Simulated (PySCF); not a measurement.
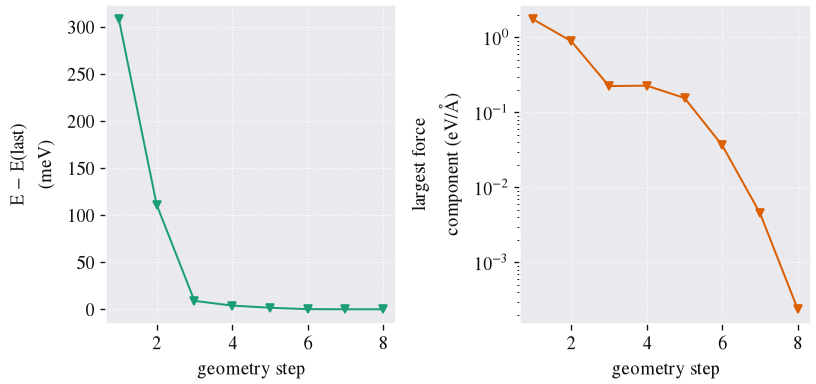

History of a geometry optimisation. The start has point group C2v, which is kept. A held symmetry can leave a saddle point.

NiH2 molecule, multiplicity 3; UKS-based PBE0, Ni def2-TZVP, H def2-TZVP; non-relativistic Hamiltonian; density fitting in PySCF 2.14.0.

Question: How did the optimisation end?

Answer: The optimisation met its thresholds at geometry 8, counting the start as the first. The energy fell by about 310 meV from the first step to the last. The largest force component goes from about 1.7 eV/Å at the start to 2.4 × 10⁻⁴ eV/Å at the end.

Question: By which step was nine tenths of the energy gained?

Answer: By step 3 of 8.

Run time: the PySCF run behind this (3 atoms in its input) took 3.5 s (wall time) on 4 threads (processor not recorded).
